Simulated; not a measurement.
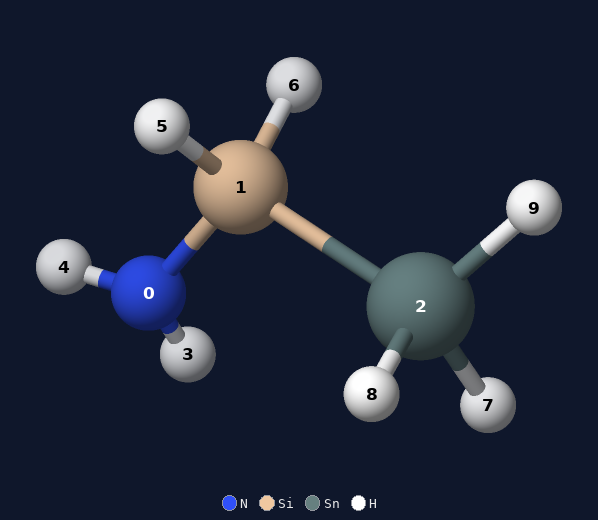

The picture shows the input geometry. Atoms are numbered from 0, in the order of the input.

The calculation was set up as follows.

```yaml
crystal:
  periodic: [false, false, false]
  atoms:
    - {symbol: N, position_ang: [-1.560807, 0.488763, -0.888390]}
    - {symbol: Si, position_ang: [0.071853, 0.861015, -0.479885]}
    - {symbol: Sn, position_ang: [0.948447, -0.988960, 1.062367]}
    - {symbol: H, position_ang: [-1.794192, -0.429389, -1.230535]}
    - {symbol: H, position_ang: [-2.135304, 1.190661, -1.328302]}
    - {symbol: H, position_ang: [0.068799, 2.170981, 0.224353]}
    - {symbol: H, position_ang: [1.014468, 0.999385, -1.633222]}
    - {symbol: H, position_ang: [0.583172, -2.529548, 0.410167]}
    - {symbol: H, position_ang: [0.241745, -0.911878, 2.615474]}
    - {symbol: H, position_ang: [2.645020, -0.902331, 1.250873]}
basis:
  gaussian: {orbitals: def2-SVP}
hamiltonian: {xc: {name: revPBE}}
md: {timestep: 1 fs, n_steps: 50, ensemble: nvt_nose_hoover, temperature: 300, initial_velocities: maxwell_boltzmann, seed: 932}
```

Command:

```sh
dft run in.yaml --threads 2 --pin off --events-out ev --progress --plain --max-ram 4352MiB
```

What the program printed (its end):

```
mean field -15308.12017111 eV, -562.5630400717 hartree, gradient 1.9e-5 eV, S^2 0.000000; 1 other end points of the search recorded, 0 dependent functions left out
the calculation of the forces begins
reference -15308.12022705 eV, -562.5630421275 hartree; 25, 25 occupied and 68, 68 virtual orbitals, 1065 factors
md step    50: t =    50.00 fs  T =   122.8 K  F+E_penalty+E_count = -15308.12017111 eV  E_kin = 0.126982 eV  conserved = -15308.00844771 eV  (27 SCF iters)
Total energy: -15308.12022705 eV, -562.5630421275 hartree
Atom 0 at    -1.495733     0.310094    -0.834968 Å, force    -0.078819     0.185746    -0.665743 eV/Å
Atom 1 at     0.104501     0.993730    -0.477125 Å, force    -0.195426    -1.166428     0.722748 eV/Å
Atom 2 at     0.930643    -0.993768     1.054786 Å, force     0.482081     0.799002     0.862695 eV/Å
Atom 3 at    -1.665116    -0.713860    -0.706587 Å, force     0.262289     0.939994    -0.249614 eV/Å
Atom 4 at    -1.817973     0.627256    -1.771283 Å, force    -0.246381    -0.424897     0.508090 eV/Å
Atom 5 at     0.093016     2.275601     0.300568 Å, force    -0.148302     0.155689    -0.054931 eV/Å
Atom 6 at     0.968297     1.187921    -1.684841 Å, force     0.140496     0.075700    -0.189245 eV/Å
Atom 7 at     0.053402    -2.372537     0.559802 Å, force    -0.228716    -0.364946    -0.082957 eV/Å
Atom 8 at     0.642289    -0.735194     2.840215 Å, force     0.134727    -0.151963    -0.932566 eV/Å
Atom 9 at     2.632671    -1.330062     0.844481 Å, force    -0.121950    -0.047897     0.081524 eV/Å
Dipole moment:    -0.144862    -0.010107    -0.339014 e Å
```

Self-consistency was reached.

Timing: the calculation behind this (10 atoms in its input) took 84 s of wall time on 2 threads of Arm Neoverse V1. The host was shared, so the time is rough. The program was a development build.
